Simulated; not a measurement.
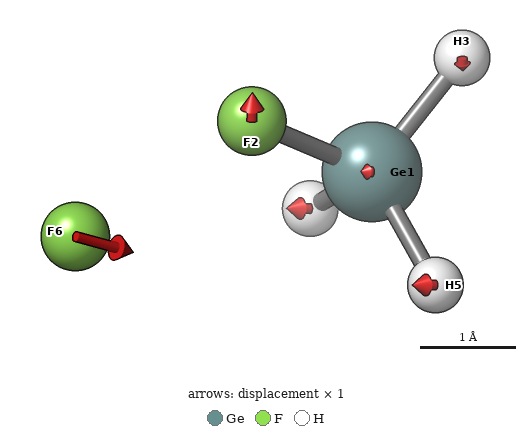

This is a relaxation of GeH3F2 (multiplicity 2). The starting structure is drawn; red arrows show the displacements, at their true length. The two geometries are superimposed by the best rigid fit.

The picture is a ball-and-stick view, seen at a tilt.

The run was meant to prepare an end point of a later path (reaction) calculation, from a guessed geometry; whether the relaxed structure still is that end point isn't judged here.

All numbers below come from UKS PBE0/def2-SVP.

Input
```yaml
crystal:
  periodic: [false, false, false]
  atoms:
    - { symbol: Ge, position_ang: [0.077972, 0.0, -0.036373] }
    - { symbol: F, position_ang: [0.675405, 0.0, 1.570843] }
    - { symbol: H, position_ang: [1.323495, 0.0, -0.93529] }
    - { symbol: H, position_ang: [-0.756252, 1.278305, -0.198873] }
    - { symbol: H, position_ang: [-0.756252, -1.278305, -0.198873] }
    - { symbol: F, position_ang: [-0.562767, 0.0, 3.549967] }
magnetization:
  spin_polarized: true
  initial_magnetization: 1
basis:
  gaussian: { orbitals: def2-SVP }
hamiltonian:
  xc: pbe0
relax:
  f_tol: 0.03
  max_steps: 50
output:
  orbitals: {}
```

Command:
```bash
dft run input.yaml --threads 2 --pin off --max-ram 3072MiB --backend cpu --events-out ev --progress --plain --runs-dir out
```

Describe the change and its energy.

F6 moves most after the best rigid fit: 0.80 Å. By element the largest moves are F 0.80 Å, H 0.31 Å, Ge 0.15 Å. Some distances before and after: Ge1–F2 1.715 → 1.769 Å, Ge1–H4 1.535 → 1.530 Å. The energy falls by 2.29 kcal/mol in 7 geometry steps. Largest force component: 1.1 eV/Å at the start, 0.016 eV/Å at the end. Cost: 24 s on 2 threads of Intel(R) Xeon(R) Platinum 8488C (Sapphire Rapids) (shared host), peak memory 0.25 GiB.

Limits of the set-up: the start holds two separate molecules, 2.3 Å apart at their closest, whose relative position is a soft coordinate and is computed without a dispersion correction.
